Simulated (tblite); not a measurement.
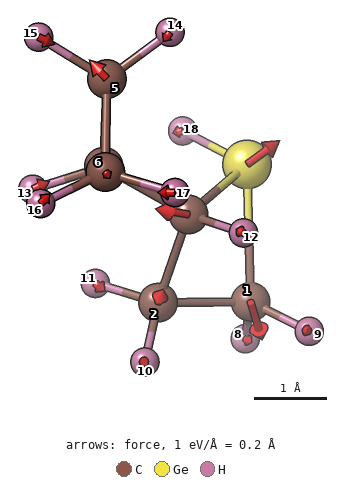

Starting geometry of C6H11Ge (multiplicity 2) with the computed forces as red arrows. Style: ball-and-stick. Shown from a free direction.

Level of theory: GFN2-xTB geometry optimisation, gas phase in tblite. 

Q: Is this structure relaxed? If not, where do the atoms go?

A: It isn't relaxed: the largest force vector, on a C atom, is 4.02 eV/Å. The final displacements have little in common with the starting forces (cosine between the two patterns 0.26). After 104 geometry steps the energy has fallen by 32.6 kcal/mol. The largest move after the best rigid fit is that of an H atom, 0.68 Å. Largest moves by element: H 0.68 Å, C 0.32 Å, Ge 0.21 Å. Some distances before and after: C–Ge 1.919 → 2.087 Å, C–Ge 1.936 → 2.042 Å, Ge–H 1.527 → 1.599 Å, C–H 1.129 → 1.085 Å. Bond angles that change, for instance: C–Ge–H 118.2° → 99.2°, C–C–C 90.0° → 105.8°, C–Ge–H 110.5° → 98.5°. Among other motions, torsion angles change about C–C by about 20°.

The GFN2-xTB geometry optimisation behind this (18 atoms in its input) took 0.72 s of wall time on one thread of Arm Neoverse V1, with a peak memory of 0.18 GiB. The host was shared with other jobs, which can slow a run.
